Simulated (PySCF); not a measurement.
# C₇H₇BF₂S (SMILES C=CCc1ccc(B(F)F)s1): what the fields show

```
atom    x (Å)    y (Å)    z (Å)
   C  -3.2903  -0.4274   1.4030
   C  -2.0562   0.0733   1.4131
   C  -1.4772   0.9515   0.3386
   C  -0.2504   0.3598  -0.2864
   C  -0.1337  -0.2389  -1.5233
   C   1.1656  -0.7371  -1.7698
   C   2.0424  -0.5286  -0.7211
   B   3.5133  -0.9409  -0.6309
   F   4.1136  -1.5426  -1.6433
   F   4.2351  -0.7176   0.4541
   S   1.2408   0.2980   0.5672
   H  -3.9863  -0.2216   0.5833
   H  -3.6516  -1.0627   2.2155
   H  -1.3836  -0.1642   2.2467
   H  -2.2241   1.1241  -0.4506
   H  -1.2298   1.9394   0.7662
   H  -0.9671  -0.3131  -2.2235
   H   1.4666  -1.2423  -2.6892
```

Geometry: PBE0-D3(BJ)/def2-SVP.

Computed with PySCF, CAM-B3LYP/def2-SVPD, SCF density, gas phase.

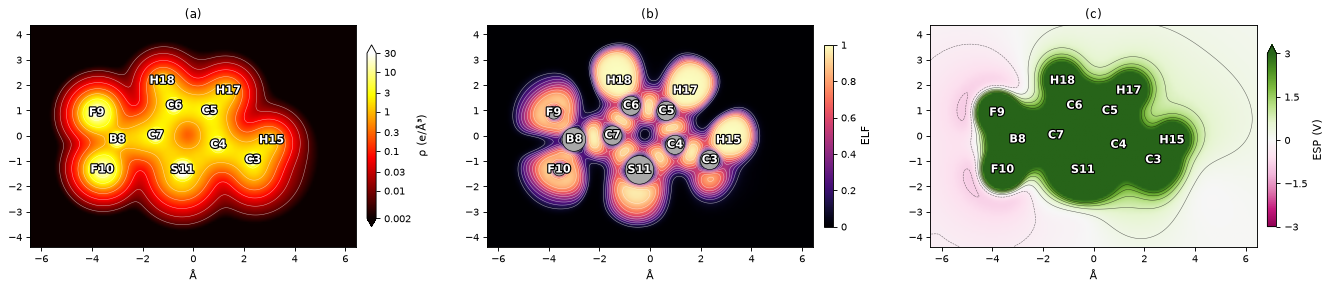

Figure 1. (a) total electron density; (b) electron localisation function; (c) electrostatic potential on the plane of atoms B8, C7 and S11. Grey discs cover the atomic cores in the ELF map.

### Read the bonding off the picture.

The section cuts through C, B, F, S and H sites.
B–F (1.32 Å): ρ at the midpoint is about 2.2 e/Å³; the ELF peaks at about 0.85 between the atoms (a shared but strongly polarised pair).
C–B (1.53 Å): the density is about 1.5 e/Å³ at the midpoint; the ELF peaks at about 1 between the atoms (localised, covalent bonding).
C–S (1.72 Å): the density is about 1.5 e/Å³ at the midpoint; the ELF peaks at about 0.90 between the atoms; localised, covalent bonding.
C–H (1.09 Å): ρ at the midpoint is about 2 e/Å³; the ELF climbs to about 1 towards the hydrogen, as it does in any bond to H: an ordinary covalent bond to hydrogen.
C–C (1.38 Å): the density is about 2.1 e/Å³ at the midpoint; the ELF peaks at about 0.95 between the atoms (localised, covalent bonding).
The ELF also peaks beside S11, F10 and F9, away from the bonds: lone-pair regions.
In this plane, outside the dense part of the molecule, the potential is most negative (−0.9 V) near F10.

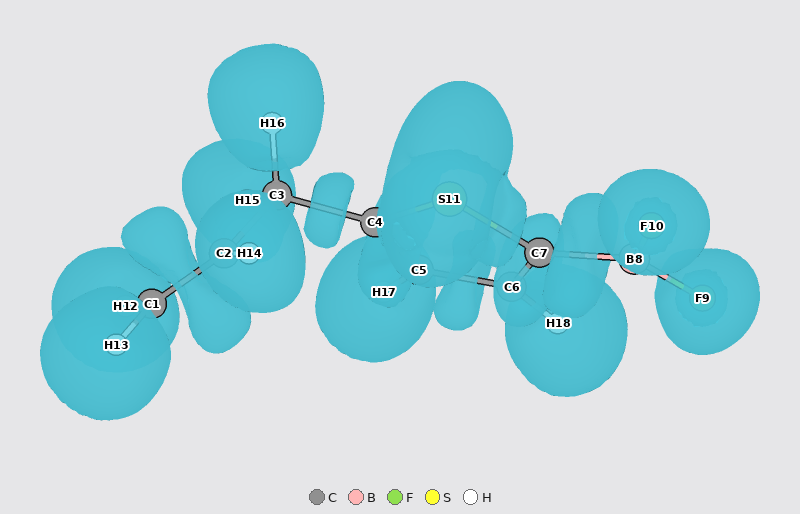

Figure 2. Isosurface of the electron localisation function at 0.75 (cyan), seen from one side. Core shells and regions of very low density are left out.

### Where are the electrons localised?

The surface consists of one region between bonded B–C atoms (shared pairs), six regions between bonded C–C atoms (shared pairs), seven regions around hydrogen nuclei, two regions on F in which the atom's valence shell and bonds are merged and one region on S in which the atom's valence shell and bonds are merged. Profiles from the grid: C–C (1.33 Å): the ELF peaks at about 0.95 between the atoms; a multiple bond.

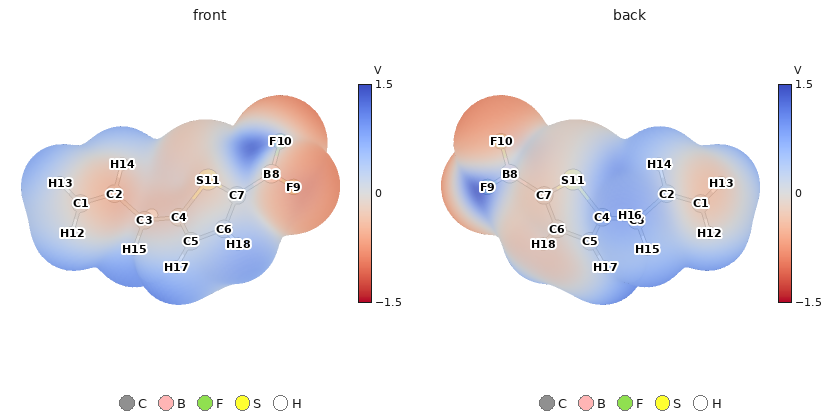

Figure 3. The molecular electrostatic potential painted on the density surface at 0.001 e/bohr³, seen from the front and from behind; red is negative and blue positive.

### Where is the surface potential most negative and most positive?

The most negative region (about −0.8 V, or −18 kcal/mol for a unit charge) lies over F9 and F10, the most positive (about +1.1 V, or +25 kcal/mol for a unit charge) over B8.

### How polar is the molecule by this calculation?

Its dipole moment is 3.20 D.

The TDDFT CAM-B3LYP/def2-SVPD run behind this (18 atoms in its input) needed 4.1 min (wall time) on one thread of Arm Neoverse N1, with a peak memory of 1.5 GiB. The host was shared, so the time is rough.
